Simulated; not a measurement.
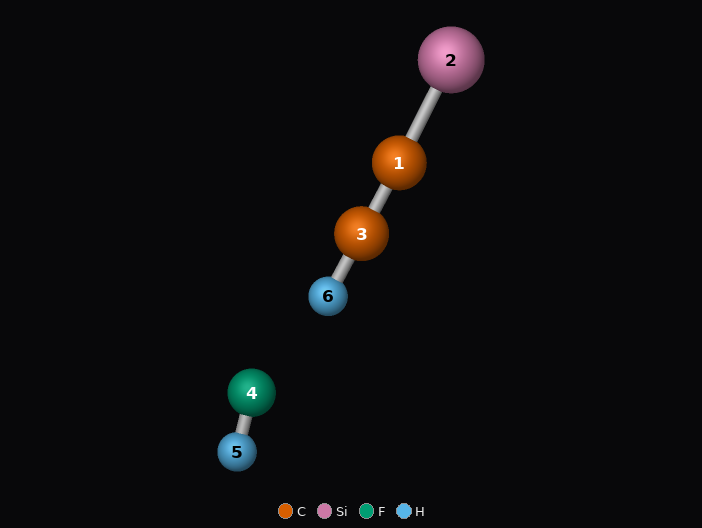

Charge +1, singlet. Computed geometry: PBE0-D4/def2-TZVP optimisation. No frequency run is at hand to confirm it as a minimum.

List the bonds and their lengths.

```
  bond  length (Å)
C1–Si2       1.756
 C1–C3       1.222
 C3–H6       1.082
 F4–H5       0.925
```

Time and hardware: a run of the PBE0-D4/def2-TZVP calculation behind this took 17 s (wall time) on 2 threads of Arm Neoverse V2. Shared host; development build.
